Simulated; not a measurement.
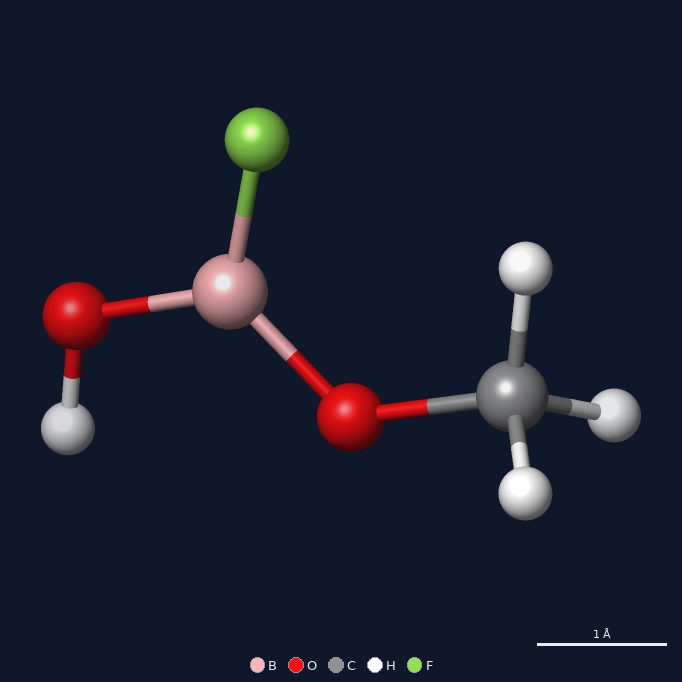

The picture shows a molecular structure as a ball-and-stick model.

The geometry was computed by an optimisation with PBE0-D4/def2-TZVP.

**Give the formula.**

CH4BFO2, 9 atoms: 1 carbon, 4 hydrogen, 1 boron, 1 fluorine and 2 oxygen.

**Count the bonded pairs by element.**

3 C–H, 2 B–O, 1 C–O, 1 B–F, 1 O–H. Sticks follow a distance rule.

**How many sets of symmetry-equivalent atoms are there?**

8: 1 B, 1 O, 1 O, 1 C, 2 H, 1 F, 1 H, 1 H.

More results for the same structure follow; atom numbers are the same in all pictures, views and colours differ.

**Geometry**

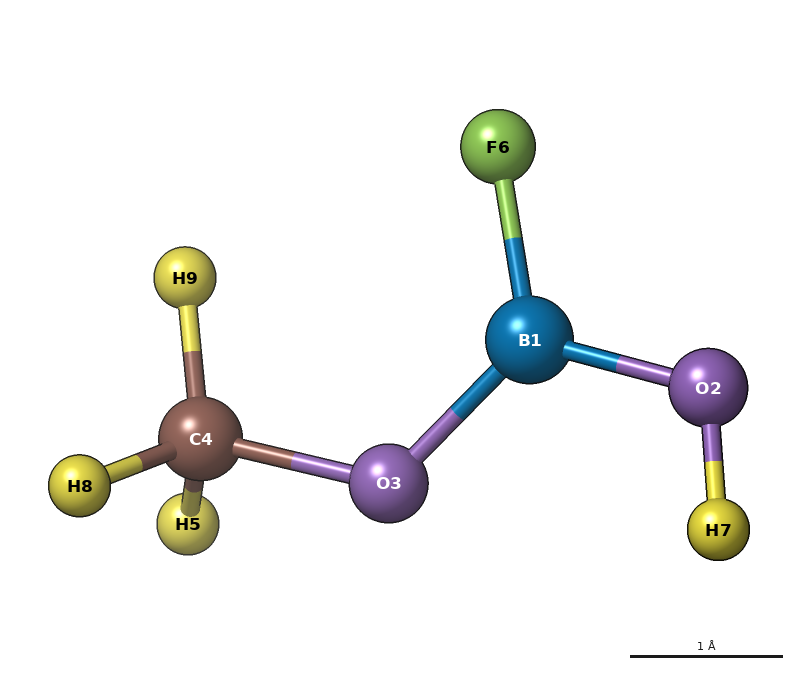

Numbered structure.

What are the angles O2–B1–O3, O2–B1–F6, O3–B1–F6, B1–O2–H7, B1–O3–C4, O3–C4–H5, O3–C4–H9?

```csv
angle,degrees
O2–B1–O3,121.1
O2–B1–F6,117.5
O3–B1–F6,121.5
B1–O2–H7,112.1
B1–O3–C4,122.6
O3–C4–H5,108.9
O3–C4–H9,111.8
```

**Vibrations**

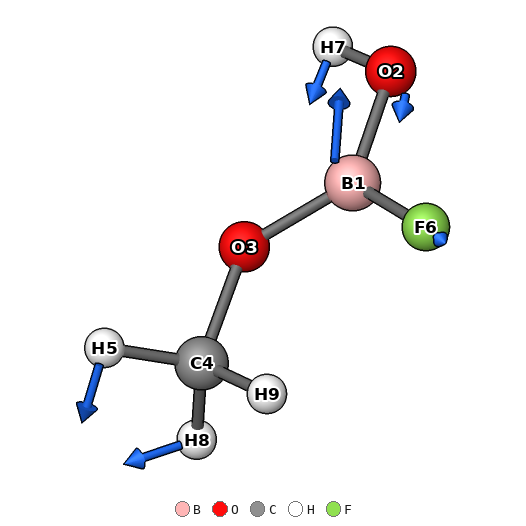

The arrows show one normal mode. Harmonic vibrations computed with RKS PBE0-D4/def2-TZVP at a stationary point of the same level.

**Estimate its harmonic wavenumber.**

1467 cm⁻¹; it is mode 14 of 21 counted from the lowest.

**Charges**

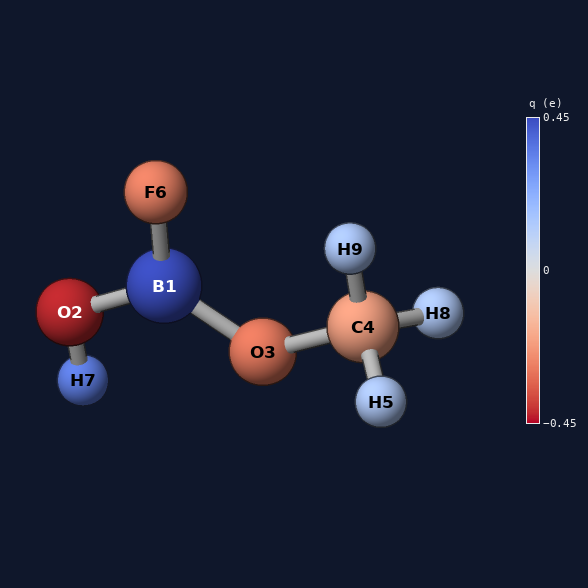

Atoms are coloured by their Mulliken charges. Properties computed with RKS PBE0-D4/def2-TZVP.

List the Mulliken charges.

```
atom  value (e)
  B1       0.44
  O2      −0.42
  O3      −0.28
  C4      −0.20
  H5       0.13
  F6      −0.27
  H7       0.34
  H8       0.13
  H9       0.13
```

**Dipole moment**

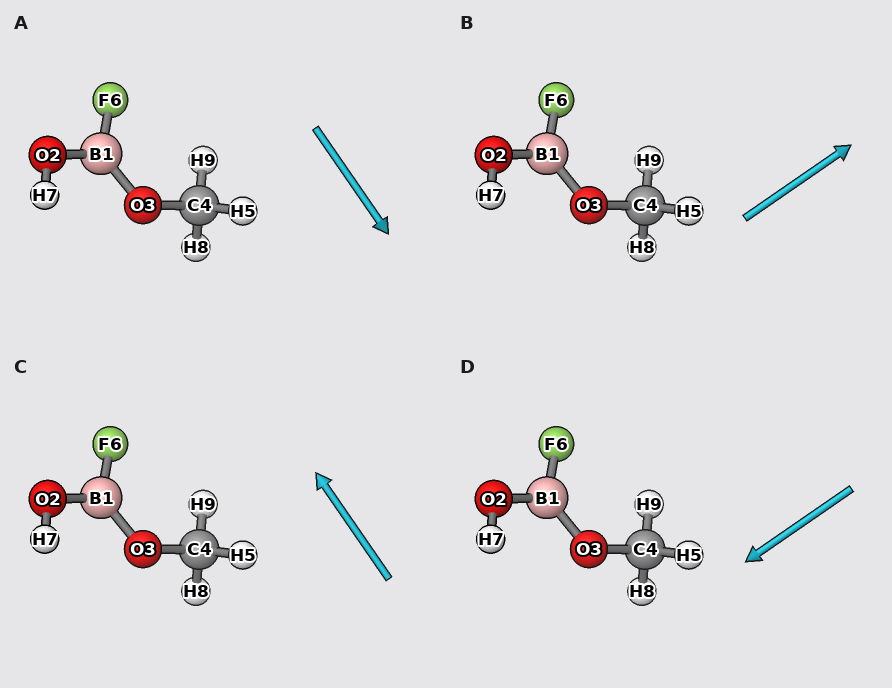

The same molecule four times, each with an arrow. Properties computed with RKS PBE0-D4/def2-TZVP.

**Which arrow points along the dipole moment, from the negative to the positive end?**

A. The dipole moment is 2.30 D; it points from the side of F6 to the side of H5, H8 (the outermost atoms at the two ends).

Mulliken values depend strongly on the basis set and can even reverse the polarity of a bond.

Wall-clock times with 9 atoms in the input: PBE0-D4/def2-TZVP vibrational analysis, 76 s; PBE0-D4/def2-TZVP, 1.9 min. They ran on 4 threads of Arm Neoverse V1. Launch command: `dft run in.yaml --threads 4 --pin off --events-out ev --progress --plain --max-ram 9574MiB`. Each time covers all that its run computed. The hosts were shared, and the program was a development build.
